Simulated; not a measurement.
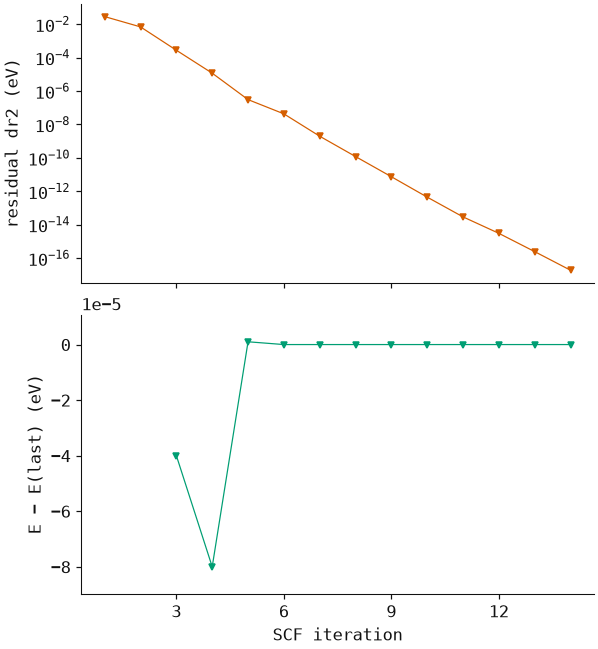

The plot shows the SCF iterations of a calculation: density residual dr2, Harris–Foulkes energy less its last value. The starting density is a sum of atomic densities corrected by a trained network. The first two energies lie far off the scale and aren't drawn.

TaO$_{2}$ (6 atoms in the cell), run with an electronic-structure code.

```
crystal:
  lattice:
    - [3.0318885314, 0.0, 0.0]
    - [-1.5159442657, 2.6256924897, 0.0]
    - [0.0, 0.0, 9.8176592367]
  atoms:
    - { symbol: Ta, position: [0.6666666667, 0.3333333333, 0.7378042419] }
    - { symbol: Ta, position: [0.3333333333, 0.6666666667, 0.2621957581] }
    - { symbol: O, position: [0.0, 0.0, 0.8519873407] }
    - { symbol: O, position: [0.3333333333, 0.6666666667, 0.6240523714] }
    - { symbol: O, position: [0.0, 0.0, 0.1480126593] }
    - { symbol: O, position: [0.6666666667, 0.3333333333, 0.3759476286] }
basis:
  ecutwfc: 420
kpoints:
  mp_grid: { grid: [12, 12, 4] }
hamiltonian:
  xc: pbe
  dispersion: d3bj
scf:
  occupations: { method: gaussian, width: 0.1 }
  convergence: { dr2_threshold: 1.0e-16 }
  max_iter: 60
output:
  forces: true
  eigenvalues: true
  stress: true
```

Command:
```bash
dft run input.yaml --threads 1 --pin off --max-ram 2560MiB --backend cpu --events-out ev --progress --plain --runs-dir out
```

**Was self-consistency reached?**

It converged, after 14 iterations. The residual falls at every step.

**What is the residual at the start and at the end?**

It starts near 0.03 and ends near 2 × 10⁻¹⁷ eV.

**Is anything amiss with this input?**

The input holds an odd setting (a threshold meant to be out of reach), but it does no harm here.

Time and hardware: the run behind this (6 atoms in its input) took 24 s on one thread of Intel Xeon at 2.5 GHz (Skylake/Cascade Lake), with a peak memory of 0.44 GiB. The host was shared, and the program was a development build.
